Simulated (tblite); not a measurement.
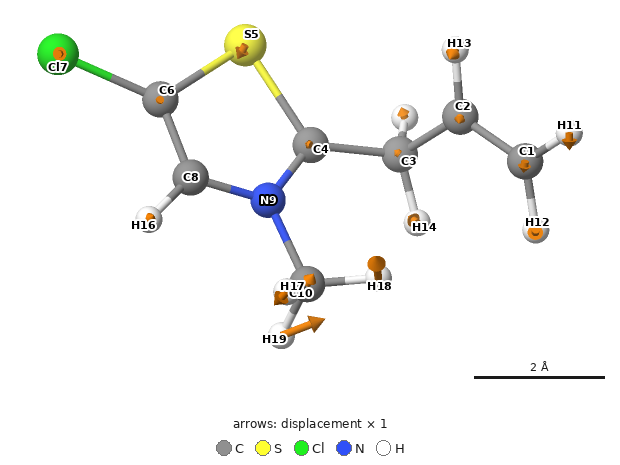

A relaxation of C7H9ClNS (charge +1). The starting structure is drawn; orange arrows show the displacements, at their true length. The two geometries are superimposed by the best rigid fit.

A ball-and-stick model, seen at a tilt.

Method: GFN2-xTB geometry optimisation, gas phase in tblite. 

### Atoms of which element are displaced furthest, and by how much?

Hydrogen: up to 0.74 Å, against 0.26 Å for sulfur.

### What did the optimiser do to the structure, and how much energy did it gain?

The atom that moves furthest after the best rigid fit is an H atom (0.74 Å). By element the largest moves are H 0.74 Å, S 0.26 Å, C 0.23 Å, Cl 0.23 Å, N 0.07 Å. Among the contacts that change: C–S 1.879 → 1.709 Å, C–S 1.886 → 1.745 Å, C–Cl 1.773 → 1.694 Å, C–N 1.308 → 1.364 Å. Bond angles that change, for instance: C–C–H 121.4° → 114.9°, H–C–H 115.1° → 108.7°, C–C–H 115.2° → 121.3°. Groups turn about C–N by about 35°. Over 94 geometry steps the energy falls by 21.1 kcal/mol. Cost: 1 s on 1 thread of Arm Neoverse V1, with other jobs on the host.
